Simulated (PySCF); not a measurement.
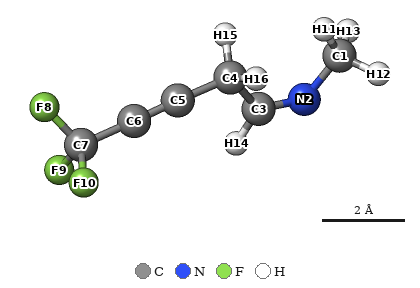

*The input geometry (ball-and-stick view, seen at a tilt; atoms are numbered from 1 in the order of the input).*

## Run report: C6H6F3N, NMR shielding calculation

The run: NMR shielding calculation of C6H6F3N. Method and program: GIAO PBE0/pcSseg-0 NMR shielding, non-relativistic, gas phase (PySCF 2.14.0).

The geometry comes from this level: GFN2-xTB. It belongs to a series of runs on one base structure; here: PBE0/pcSseg-0; conv 1e-06. Figures and captions count atoms from 1; the log counts them from 0 in places.

### Input
```
{"job": {"kind": "nmr", "xc": "PBE0", "basis": "pcSseg-0", "pop": true, "scf": {"conv": 1e-06}}, "charge": 0, "multiplicity": 1}
C      3.287711    -0.034048    -0.318949
N      2.217766     0.351991    -1.182788
C      1.007900     0.285688    -0.880916
C      0.398651    -0.202962     0.428170
C     -1.034161    -0.119705     0.407327
C     -2.229755    -0.031453     0.342608
C     -3.676567     0.065115     0.296679
F     -4.206894     0.334000     1.502789
F     -4.095430     1.037432    -0.531462
F     -4.249512    -1.074141    -0.128408
H      2.992186    -0.399416     0.670264
H      3.860056    -0.807546    -0.833151
H      3.942757     0.830636    -0.203044
H      0.301400     0.612632    -1.634866
H      0.780626     0.403329     1.255953
H      0.695668    -1.242608     0.600834
```

The first line tells a small driver script what to run in PySCF; the rest is the geometry in Å.

Hardware: 1 CPU thread, shared host.

Launch command:
```bash
OMP_NUM_THREADS=1 python <driver script> task.json out
```

### Output
```
final grid: 145288 points
cycle   1  E = -584.3058323684  dE =  1.642e+00  |g| = 8.613e-01  |ddm| = 4.636e+00
cycle   2  E = -584.1586282108  dE =  1.472e-01  |g| = 1.322e+00  |ddm| = 2.609e+00
cycle   3  E = -584.4648120664  dE = -3.062e-01  |g| = 1.164e-01  |ddm| = 1.393e+00
cycle   4  E = -584.4670226190  dE = -2.211e-03  |g| = 6.441e-02  |ddm| = 1.672e-01
cycle   5  E = -584.4679302725  dE = -9.077e-04  |g| = 1.693e-02  |ddm| = 7.759e-02
cycle   6  E = -584.4679874068  dE = -5.713e-05  |g| = 7.065e-03  |ddm| = 2.499e-02
cycle   7  E = -584.4679991072  dE = -1.170e-05  |g| = 1.092e-03  |ddm| = 8.558e-03
cycle   8  E = -584.4679993632  dE = -2.560e-07  |g| = 1.682e-04  |ddm| = 1.495e-03
converged SCF energy = -584.4679993632

GIAO shielding tensors (ppm)
atom      isotropic    diamagn.    paramagn.     s11        s22        s33       span
  0 C      151.073     242.797     -91.723    127.937    143.781    181.502     53.565
  1 N     -145.329     332.229    -477.558   -592.282   -134.810    291.105    883.388
  2 C       31.551     251.632    -220.082    -69.272     50.463    113.461    182.733
  3 C      173.290     246.055     -72.765    164.909    172.745    182.215     17.305
  4 C       93.450     280.049    -186.599      9.776     17.477    253.095    243.319
  5 C      113.575     293.473    -179.898     31.171     32.765    276.790    245.619
  6 C       55.240     244.993    -189.754     41.993     61.760     61.966     19.973
  7 F      242.612     469.208    -226.596    148.378    245.584    333.873    185.495
  8 F      242.432     474.064    -231.632    147.731    246.937    332.628    184.898
  9 F      242.395     471.285    -228.890    148.219    246.136    332.830    184.612
 10 H       29.647      28.006       1.640     25.613     30.281     33.047      7.434
 11 H       28.910      27.628       1.283     25.538     27.753     33.440      7.902
 12 H       28.891      27.640       1.251     25.498     27.764     33.411      7.913
 13 H       25.202      30.385      -5.182     22.012     25.055     28.541      6.529
 14 H       29.733      29.384       0.349     23.592     31.040     34.567     10.975
 15 H       29.766      29.366       0.399     23.639     31.011     34.647     11.009
```

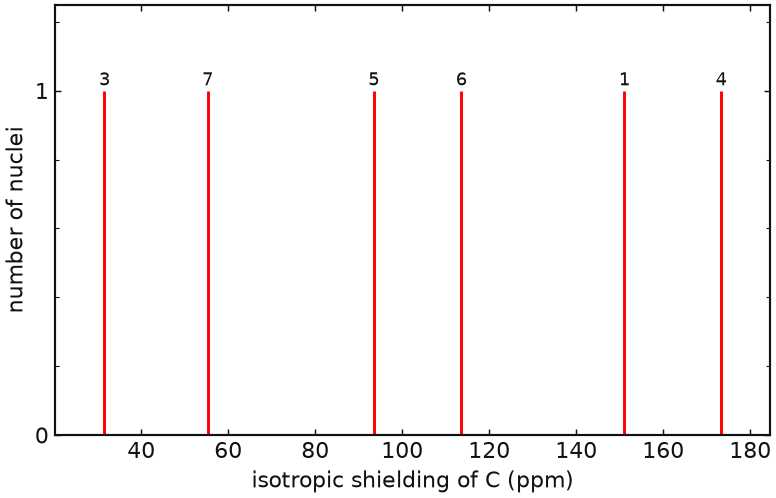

*Isotropic shieldings of the carbon nuclei in this fixed geometry, labelled by atom number; shielding grows to the right, so chemical shift grows to the left.*

The least shielded is C3 (31.6 ppm), the most shielded C4 (173.3 ppm).

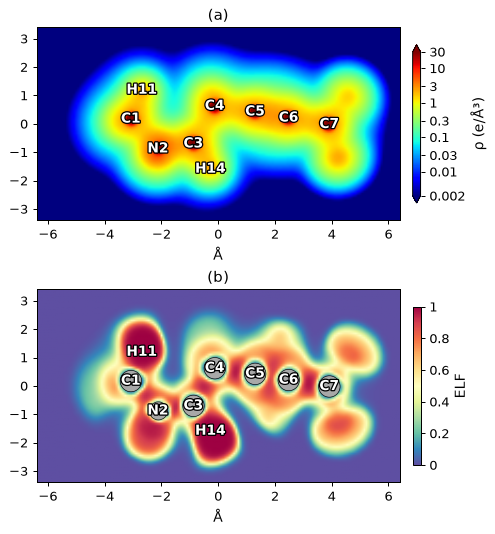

*(a) total electron density; (b) ELF on the plane of atoms N2, C1 and H11. Grey discs, where drawn, cover atomic cores.*

The section cuts through C, N and H sites. C–N (1.25 Å): ρ at the midpoint is about 2.7 e/Å³; the ELF peaks at about 0.95 between the atoms; a multiple bond by its length, whose ELF region spreads away from the axis. C–H (1.08 Å): ρ at the midpoint is about 1.9 e/Å³; the ELF climbs to about 1 towards the hydrogen, as it does in any bond to H (a covalent bond by its length).

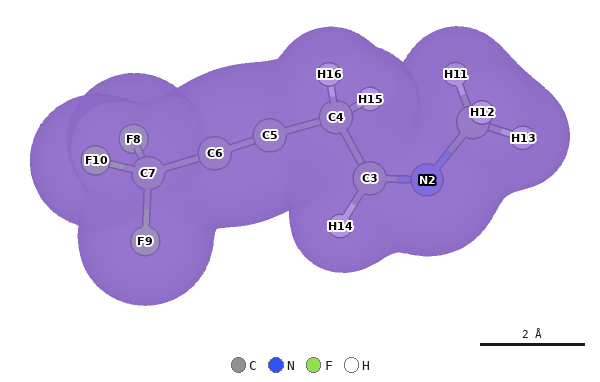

*Isosurface of the total electron density at 0.05 e/Å³ (purple), seen at a tilt.*

At this value the surface is in one piece. On the grid the lowest density along these lines, outside the cores, is 2.7 e/Å³ (C–C, 1.20 Å), 2.5 e/Å³ (C–N, 1.25 Å), 1.7 e/Å³ (C–F, 1.34 Å) and 1.8 e/Å³ (C–H, 1.08 Å).

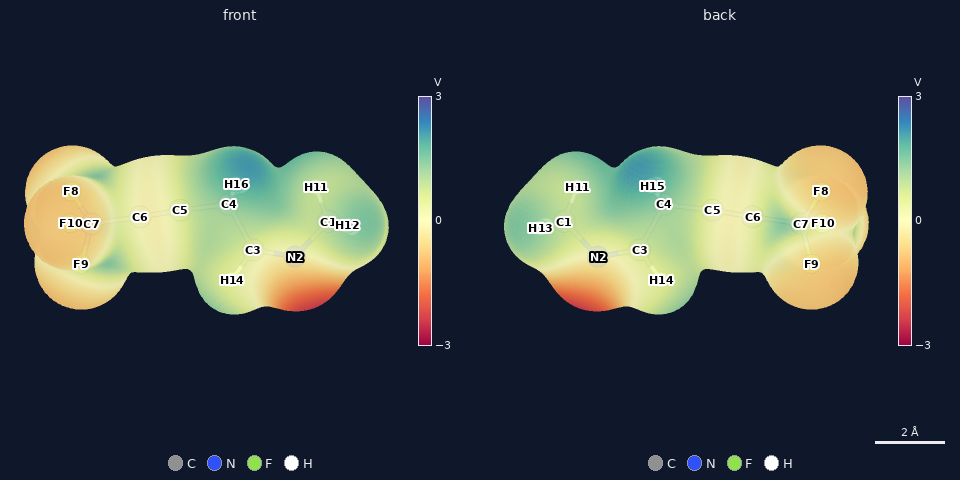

*The molecular electrostatic potential painted on the density surface at 0.004 e/bohr³, seen at a tilt and from behind; the colour scale runs from red (negative) to blue (positive).*

A positive charge is drawn to the negative regions and a negative charge to the positive ones.

### Key numbers

| quantity | value |
| --- | --- |
| outcome | converged |
| total energy | −584.467999 hartree |
| HOMO | −7.12 eV |
| LUMO | −0.46 eV |
| dipole moment | 4.22 D |
| isotropic shielding, C | 31.6 to 173.3 ppm |
| isotropic shielding, N | −145.3 ppm |
| isotropic shielding, F | 242.4 to 242.6 ppm |
| isotropic shielding, H | 25.2 to 29.8 ppm |
| wall time | 25 s |
| peak memory | 0.6 GiB |

### Remarks

Settings chosen away from the usual ones: PBE0/pcSseg-0; conv 1e-06.

Hardware used: one thread of Arm Neoverse N1. The machine was shared with other jobs.
